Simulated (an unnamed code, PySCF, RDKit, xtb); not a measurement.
# CHAlNSe+: from the formula to a structure, part 2 of 2

Task: start from the formula CHAlNSe+ (charge +1), draw up candidate structures, narrow them down in stages, and characterise the one that lies lowest at 298.15 K.

xtb, the unnamed code and PySCF; isolated molecules.

## 11. Putting it together

Energies in kcal/mol from c187a; G adds the thermal terms to the CCSD(T)/def2-TZVP energy. The columns left of the relaxed level are at the tight-binding geometries.

```tsv
label	SMILES	spin	GFN2-xTB	HF/STO-3G	r2SCAN-D4/def2-SVP	PBE0-D3(BJ)/def2-SVP	HF/def2-TZVP	MP2/def2-TZVP	CCSD(T)/def2-TZVP	G	share at equilibrium	T1
c187a	[Al][N+]#C[SeH]	singlet	0.0	0.0	0.0	0.0	0.0	0.0	0.0	0.0	100.0 %	0.013
c800	[CH][N][Al][Se] ‡	singlet	-28.4	28.6	-6.0	2.7	3.3	-1.3	1.3	5.0	< 0.1 %	0.019
c970a	[Al][NH+]=C=[Se]	singlet	-10.1	11.6	-4.7	-1.0	12.7	1.8	4.6	7.3	< 0.1 %	0.016
c505a	[AlH+][N]=C=[Se]	singlet	-29.0	18.3	-4.1	4.3	13.8	3.4	9.7	12.2	< 0.1 %	0.018
```

‡ marks the bonded skeleton alone, with all bonds drawn single: no Lewis structure was assigned that passes a check against the bond lengths.

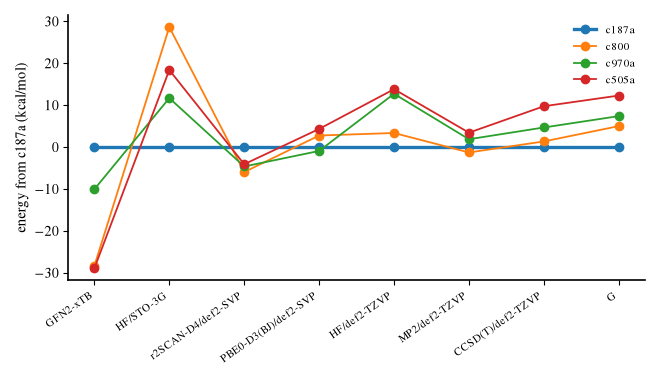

The finalists at each level, measured from c187a.

Lowest found: c187a, `[Al][N+]#C[SeH]`, a singlet of point group Cs. Bond lengths: C1–N3 1.164 Å, Al2–N3 2.104 Å, C1–Se4 1.819 Å, Se4–H5 1.478 Å. Angles: C1–N3–Al2 178.2°, N3–C1–Se4 176.1°, C1–Se4–H5 90.9°.

```xyz
5

C    -2.3521   -0.3186   -0.2335
Al   -0.5661   -0.2490    2.5016
N    -1.7063   -0.3138    0.7350
Se   -3.4095   -0.2183   -1.7098
H    -2.8739   -1.5018   -2.2085
```

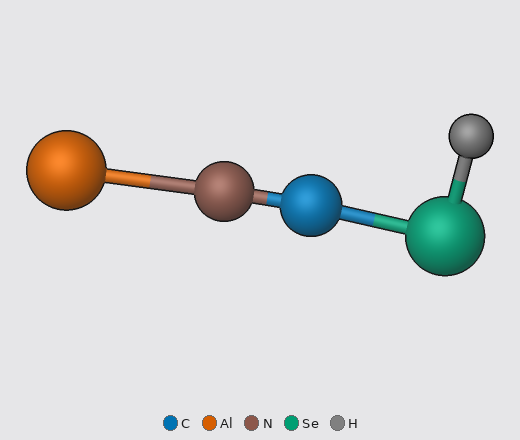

The lowest structure found, seen from a chosen angle (carbon blue, aluminium orange, nitrogen brown, selenium teal, hydrogen grey).

## 12. Density, orbitals and dipole (PBE0/def2-TZVPD)

Input file input.yaml:

```yaml
crystal:
  periodic: [false, false, false]
  atoms:
    - {symbol: C, position_ang: [-2.352080, -0.318636, -0.233500]}
    - {symbol: Al, position_ang: [-0.566131, -0.249006, 2.501645]}
    - {symbol: "N", position_ang: [-1.706289, -0.313834, 0.734952]}
    - {symbol: Se, position_ang: [-3.409468, -0.218257, -1.709754]}
    - {symbol: H, position_ang: [-2.873854, -1.501776, -2.208462]}
basis:
  gaussian: {orbitals: def2-TZVPD}
total_charge: 1
hamiltonian: {xc: {name: PBE0}}
output: {forces: true, orbitals: {seedname: orbitals}}
```

Command:

```
dft run input.yaml --threads 1 --pin off --max-ram 2610MiB --events-out events.jsonl --progress --plain --runs-dir runs
```

Standard output, shortened:

```text
Warning: RAYON_NUM_THREADS=1 ignored (pool sized by the plan → 1); use --threads N
Functional definition: PBE0
  name "PBE0"
[...]
1151 factors; their error is unknown
[...]
mean field -74469.54894629 eV, -2736.7054465029 hartree, gradient 4.6e-5 eV, S^2 0.000000; 0 other end points of the search recorded, 0 dependent functions left out
[...]
reference -74469.54897357 eV, -2736.7054475053 hartree; 30, 30 occupied and 153, 153 virtual orbitals, 1151 factors
[...]
Atom 0 at    -2.352080    -0.318636    -0.233500 Å, force     0.487708     0.001064     0.728768 eV/Å
Atom 1 at    -0.566131    -0.249006     2.501645 Å, force    -0.036165    -0.001275    -0.055244 eV/Å
Atom 2 at    -1.706289    -0.313834     0.734952 Å, force    -0.468934    -0.006605    -0.706380 eV/Å
Atom 3 at    -3.409468    -0.218257    -1.709754 Å, force     0.023813    -0.028601     0.006623 eV/Å
Atom 4 at    -2.873854    -1.501776    -2.208462 Å, force    -0.006422     0.035417     0.026233 eV/Å
Dipole moment:     0.610400    -0.142102     0.767066 e Å
```

Wall time 5.7 s (1 thread of Intel Xeon 6975P-C (Granite Rapids), shared host).

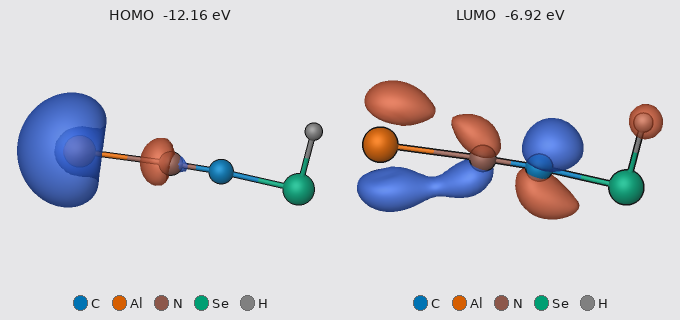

Frontier orbitals of this run, surfaces at ±0.2 Å^-3/2.

## 13. Frequencies after a tight-binding relaxation (GFN2-xTB)

Input file start.xyz:

```xyz
5
c187a
C     -2.352080    -0.318636    -0.233500
Al    -0.566131    -0.249006     2.501645
N     -1.706289    -0.313834     0.734952
Se    -3.409468    -0.218257    -1.709754
H     -2.873854    -1.501776    -2.208462
```

Command:

```
xtb start.xyz --gfn 2 --ohess tight --chrg 1
```

Standard output, shortened:

```text
[...]
         ::                     SUMMARY                     ::
         :::::::::::::::::::::::::::::::::::::::::::::::::::::
         :: total energy              -9.303835696320 Eh    ::
         :: gradient norm              0.000055044189 Eh/a0 ::
         :: HOMO-LUMO gap              1.099753777847 eV    ::
         ::.................................................::
         :: SCC energy                -9.414882866948 Eh    ::
         :: -> isotropic ES            0.107622715548 Eh    ::
         :: -> anisotropic ES         -0.003989785275 Eh    ::
         :: -> anisotropic XC          0.009211424847 Eh    ::
         :: -> dispersion             -0.003491359222 Eh    ::
         :: repulsion energy           0.111047170629 Eh    ::
         :: add. restraining           0.000000000000 Eh    ::
         :: total charge               1.000000000000 e     ::
         :::::::::::::::::::::::::::::::::::::::::::::::::::::
[...]
          | TOTAL ENERGY               -9.303835696318 Eh   |
          | TOTAL ENTHALPY             -9.282130935996 Eh   |
          | TOTAL FREE ENERGY          -9.318427801852 Eh   |
          | GRADIENT NORM               0.000055016515 Eh/α |
[...]
```

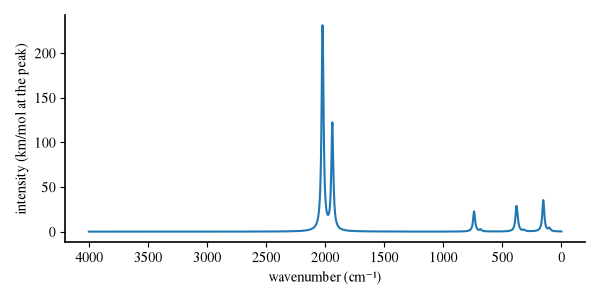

Harmonic infrared spectrum, unscaled, lines broadened by 10 cm⁻¹.

## 14. Electronic excitations (TD-PBE0/def2-SVPD)

An in-house driver calls PySCF's response routines at TD-PBE0/def2-SVPD; it has no typed input.

Standard output:

```text
coarse grid: 26456 points
cycle   1  E = -2736.1925512726  dE = -3.050e-01  |g| = 3.704e-01  |ddm| = 3.116e+00
cycle   2  E = -2736.1072407726  dE =  8.531e-02  |g| = 7.459e-01  |ddm| = 1.323e+00
cycle   3  E = -2736.2243092326  dE = -1.171e-01  |g| = 1.127e-01  |ddm| = 7.069e-01
cycle   4  E = -2736.2270470054  dE = -2.738e-03  |g| = 2.032e-02  |ddm| = 1.772e-01
cycle   5  E = -2736.2271219401  dE = -7.493e-05  |g| = 1.185e-02  |ddm| = 3.859e-02
cycle   6  E = -2736.2271620978  dE = -4.016e-05  |g| = 2.114e-03  |ddm| = 1.602e-02
cycle   7  E = -2736.2271632269  dE = -1.129e-06  |g| = 3.237e-04  |ddm| = 4.682e-03
final grid: 52536 points
cycle   8  E = -2736.2271463887  dE = -2.438e-08  |g| = 2.971e-04  |ddm| = 1.736e-03
cycle   9  E = -2736.2271463803  dE =  8.326e-09  |g| = 3.567e-04  |ddm| = 7.337e-04
cycle  10  E = -2736.2271464044  dE = -2.401e-08  |g| = 6.906e-05  |ddm| = 3.775e-04
cycle  11  E = -2736.2271464054  dE = -1.029e-09  |g| = 2.508e-05  |ddm| = 8.736e-05
cycle  12  E = -2736.2271464055  dE = -1.269e-10  |g| = 4.110e-06  |ddm| = 2.397e-05
converged SCF energy = -2736.2271464055

Static polarisability (au): isotropic 75.970, principal 57.708 59.770 110.432

Singlet excitations
state   eV       nm        f      main configurations
  1   4.2139    294.2   0.05540   H->L 0.96
  2   4.3139    287.4   0.00011   H-1->L 0.93
  3   4.7434    261.4   0.11518   H->L+1 0.95
  4   5.3291    232.7   0.16559   H-1->L+1 0.95
  5   5.6902    217.9   0.00027   H-1->L+2 0.80, H-1->L+3 0.11
  6   5.9422    208.7   0.18007   H->L+2 0.96
  7   6.4718    191.6   0.00042   H-1->L+3 0.86, H-1->L+2 0.11
  8   6.5462    189.4   0.20479   H->L+3 0.97

Triplet excitations (Tamm-Dancoff, eV): 2.7596 2.8990 4.0915
```

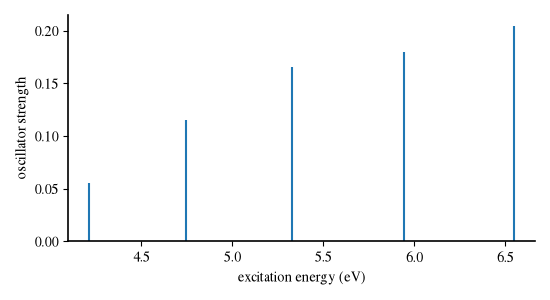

Vertical excitations as sticks.

The roots found:

```tsv
excited state	energy (eV)	strength
1	4.214	0.0554
2	4.314	0.0001
3	4.743	0.1152
4	5.329	0.1656
5	5.690	0.0003
6	5.942	0.1801
7	6.472	0.0004
8	6.546	0.2048
```

## 15. NMR shieldings (GIAO PBE0/pcSseg-1)

An in-house driver calls PySCF's response routines at GIAO PBE0/pcSseg-1; it has no typed input.

Standard output:

```text
coarse grid: 26456 points
cycle   1  E = -2736.3404304869  dE = -3.995e-01  |g| = 7.690e-01  |ddm| = 2.364e+00
cycle   2  E = -2736.2511528145  dE =  8.928e-02  |g| = 8.833e-01  |ddm| = 9.207e-01
cycle   3  E = -2736.3434546304  dE = -9.230e-02  |g| = 4.451e-01  |ddm| = 6.700e-01
cycle   4  E = -2736.3861936170  dE = -4.274e-02  |g| = 5.215e-02  |ddm| = 2.681e-01
cycle   5  E = -2736.3864831239  dE = -2.895e-04  |g| = 7.973e-03  |ddm| = 3.009e-02
cycle   6  E = -2736.3864951028  dE = -1.198e-05  |g| = 2.570e-03  |ddm| = 9.781e-03
cycle   7  E = -2736.3864966460  dE = -1.543e-06  |g| = 1.153e-03  |ddm| = 3.584e-03
final grid: 52536 points
cycle   8  E = -2736.3864960658  dE =  4.081e-07  |g| = 1.707e-03  |ddm| = 3.078e-03
cycle   9  E = -2736.3864950975  dE =  9.682e-07  |g| = 2.563e-03  |ddm| = 4.356e-03
cycle  10  E = -2736.3864968778  dE = -1.780e-06  |g| = 1.423e-04  |ddm| = 2.554e-03
cycle  11  E = -2736.3864968814  dE = -3.681e-09  |g| = 4.488e-05  |ddm| = 9.075e-05
cycle  12  E = -2736.3864968819  dE = -4.657e-10  |g| = 2.789e-06  |ddm| = 3.519e-05
converged SCF energy = -2736.3864968819

GIAO shielding tensors (ppm)
atom      isotropic    diamagn.    paramagn.     s11        s22        s33       span
  0 C       55.759     266.116    -210.358    -74.907    -38.861    281.043    355.950
  1 Al     652.449     786.675    -134.225    584.031    586.655    786.661    202.630
  2 N      -12.165     337.550    -349.716   -175.885   -145.982    285.371    461.256
  3 Se    1813.890    2994.132   -1180.242   1219.456   1771.170   2451.043   1231.587
  4 H       26.558      25.685       0.873     17.307     22.821     39.548     22.241
```

Isotropic shieldings, averaged over atoms that the bond graph makes equivalent (absolute, not shifts; non-relativistic, which misses 10 ppm and more beside bromine and heavier atoms):

```tsv
atoms	shielding (ppm)
C1	55.8
Al2	652.4
N3	-12.2
Se4	1813.9
H5	26.56
```

## 16. One electron fewer at the same geometry (PBE0/def2-TZVPD)

input.yaml, as its differences from that of step 12:

```diff
@@ -9,5 +9,9 @@
 basis:
-  gaussian: {orbitals: def2-TZVPD}
-total_charge: 1
-hamiltonian: {xc: {name: PBE0}}
-output: {forces: true, orbitals: {seedname: orbitals}}
+  gaussian:
+    orbitals: def2-TZVPD
+total_charge: 2
+magnetization:
+  spin_polarized: true
+  initial_magnetization: 1
+hamiltonian:
+  xc: {name: PBE0}
```

Command:

```
dft run input.yaml --threads 1 --pin off --max-ram 2610MiB --events-out events.jsonl --progress --plain --runs-dir runs
```

Standard output, shortened:

```text
Warning: RAYON_NUM_THREADS=1 ignored (pool sized by the plan → 1); use --threads N
[... 2 set-up lines as earlier in the session ...]
[...]
1151 factors; their error is unknown
[...]
mean field -74455.29122255 eV, -2736.1814848199 hartree, gradient 1.7e-5 eV, S^2 0.760501; 3 other end points of the search recorded, 0 dependent functions left out
reference -74455.29125346 eV, -2736.1814859557 hartree; 30, 29 occupied and 153, 154 virtual orbitals, 1151 factors
Total energy: -74455.29125346 eV, -2736.1814859557 hartree
```

It took 19 s on 1 thread of Intel Xeon 6975P-C (Granite Rapids), shared host; peak memory 0.54 GiB.

Difference from the parent: 14.26 eV.

## 17. One electron more at the same geometry (PBE0/def2-TZVPD)

input.yaml, as its differences from that of step 16:

```diff
@@ -9,9 +9,5 @@
 basis:
-  gaussian:
-    orbitals: def2-TZVPD
-total_charge: 2
-magnetization:
-  spin_polarized: true
-  initial_magnetization: 1
-hamiltonian:
-  xc: {name: PBE0}
+  gaussian: {orbitals: def2-TZVPD}
+hamiltonian: {xc: pbe0}
+magnetization: {spin_polarized: true, initial_magnetization: 1}
+scf: {lower_state_search: "off"}
```

Command:

```
dft run input.yaml --threads 1 --pin off --max-ram 2610MiB --events-out events.jsonl --progress --plain --runs-dir runs
```

Standard output, shortened:

```text
Warning: RAYON_NUM_THREADS=1 ignored (pool sized by the plan → 1); use --threads N
[... 2 set-up lines as earlier in the session ...]
[...]
1151 factors; their error is unknown
[...]
mean field -74474.81448022 eV, -2736.8989513058 hartree, gradient 9.1e-6 eV, S^2 0.759478; 0 other end points of the search recorded, 0 dependent functions left out
reference -74474.81451927 eV, -2736.8989527408 hartree; 31, 30 occupied and 152, 153 virtual orbitals, 1151 factors
Total energy: -74474.81451927 eV, -2736.8989527408 hartree
Checks for a lower state left out: stability, starts, cluster_reference, orbital_swaps, neighbouring_geometries, increment
```

It took 5.4 s on 1 thread of Intel Xeon 6975P-C (Granite Rapids), shared host; peak memory 0.49 GiB.

Parent less the species with the added electron: 5.27 eV.

## 18. The triplet at the same geometry (PBE0/def2-TZVPD)

Input file input.yaml:

```yaml
crystal:
  periodic: [false, false, false]
  atoms:
    - symbol: C
      position_ang: [-2.352080, -0.318636, -0.233500]
    - symbol: Al
      position_ang: [-0.566131, -0.249006, 2.501645]
    - symbol: "N"
      position_ang: [-1.706289, -0.313834, 0.734952]
    - symbol: Se
      position_ang: [-3.409468, -0.218257, -1.709754]
    - symbol: H
      position_ang: [-2.873854, -1.501776, -2.208462]
basis:
  gaussian: {orbitals: def2-TZVPD}
total_charge: 1
hamiltonian: {xc: {name: PBE0}}
magnetization: {spin_polarized: true, initial_magnetization: 2}
```

Command:

```
dft run input.yaml --threads 1 --pin off --max-ram 2610MiB --events-out events.jsonl --progress --plain --runs-dir runs
```

Standard output, shortened:

```text
Warning: RAYON_NUM_THREADS=1 ignored (pool sized by the plan → 1); use --threads N
[... 2 set-up lines as earlier in the session ...]
[...]
1151 factors; their error is unknown
[...]
mean field -74466.65164318 eV, -2736.5989725774 hartree, gradient 9.2e-6 eV, S^2 2.002363; 2 other end points of the search recorded, 0 dependent functions left out
reference -74466.65167435 eV, -2736.5989737229 hartree; 31, 29 occupied and 152, 154 virtual orbitals, 1151 factors
Total energy: -74466.65167435 eV, -2736.5989737229 hartree
```

Wall time 19 s (1 thread of Intel Xeon 6975P-C (Granite Rapids), shared host); peak memory 0.82 GiB.

It lies 2.90 eV above the singlet.

## 19. Stability of the closed-shell solution (PBE0/def2-SVP)

Input file geometry.xyz:

```xyz
5

C     -2.352080    -0.318636    -0.233500
Al    -0.566131    -0.249006     2.501645
N     -1.706289    -0.313834     0.734952
Se    -3.409468    -0.218257    -1.709754
H     -2.873854    -1.501776    -2.208462
```

Input file input.py:

```python
from pyscf import gto, dft

molecule = gto.Mole()
molecule.atom = 'geometry.xyz'
molecule.spin = 0
molecule.charge = 1
molecule.basis = 'def2-svp'
molecule.max_memory = 1860
molecule.verbose = 3
molecule.build()

mf = dft.RKS(molecule)
mf.xc = 'pbe0'
mf = mf.density_fit(auxbasis='def2-universal-jkfit')
mf.grids.level = 3
mf.max_cycle = 100
mf.kernel()
if not mf.converged:
    mf = mf.newton().run(mf.mo_coeff, mf.mo_occ)

etot = mf.e_tot
print('Final energy', etot)
mo_i, mo_e, stable_i, stable_e = mf.stability(internal=True, external=True, return_status=True)
print('stable: internal', stable_i, 'external', stable_e)
```

Command:

```
OMP_NUM_THREADS=1 python input.py
```

Standard output:

```text
converged SCF energy = -2736.22184215472
Final energy -2736.221842154724
<class 'pyscf.df.df_jk.DFRKS'> wavefunction is stable in the internal stability analysis
<class 'pyscf.df.df_jk.DFRKS'> wavefunction is stable in the real -> complex stability analysis
<class 'pyscf.df.df_jk.DFRKS'> wavefunction is stable in the RHF/RKS -> UHF/UKS stability analysis
stable: internal True external True
```

## 20. What came out

This closing draws on all 2 parts.

```
                                                       quantity                                                                     value
                                         lowest structure found                                              [Al][N+]#C[SeH], singlet, Cs
                                                  next finalist                      [CH][N][Al][Se] ‡, singlet, 5.0 kcal/mol higher in G
                      share at equilibrium, among the finalists                                                                   100.0 %
                                                         funnel  93 starts, 60 minima at GFN2-xTB, 17 screening runs, 6 relaxed, 4 ranked
harmonic wavenumbers, lowest and highest (PBE0-D3(BJ)/def2-SVP)                                                          64 and 2427 cm⁻¹
                            rotational constants, same geometry                                               7.303, 0.0302, 0.03007 cm⁻¹
                                  HOMO energy (PBE0/def2-TZVPD)                                                                 -12.16 eV
                                  LUMO energy (PBE0/def2-TZVPD)                                                                  -6.92 eV
                                HOMO–LUMO gap (PBE0/def2-TZVPD)                                                                   5.23 eV
                          lowest excitation (TD-PBE0/def2-SVPD)                                                       4.21 eV (f = 0.055)
                   strongest of the states computed, same level                                                       6.55 eV (f = 0.205)
            lowest triplet excitation, same level, Tamm-Dancoff                                                                   2.76 eV
                                     vertical ionisation energy                                                                  14.26 eV
                 vertical recombination energy (electron added)                                                                   5.27 eV
                                  vertical triplet less singlet                                                                  +2.90 eV
```

**Reading.** The lowest structure found is `[Al][N+]#C[SeH]`. Among the finalists first place is clear (5.0 kcal/mol); structures outside the list aren't covered. HF/STO-3G and HF/def2-TZVP already put its bonding pattern lowest among the structures in one piece; GFN2-xTB favours the singlet [AlH+][N]=C=[Se]; r2SCAN-D4/def2-SVP and MP2/def2-TZVP favour the singlet [CH][N][Al][Se] ‡; PBE0-D3(BJ)/def2-SVP favours the singlet [Al][NH+]=C=[Se]. 4 minima inside the window were never screened. Lowest found is not proven lowest: the search is finite, and each finalist counts with one conformer.

‡ marks the bonded skeleton alone, with all bonds drawn single: no Lewis structure was assigned that passes a check against the bond lengths.
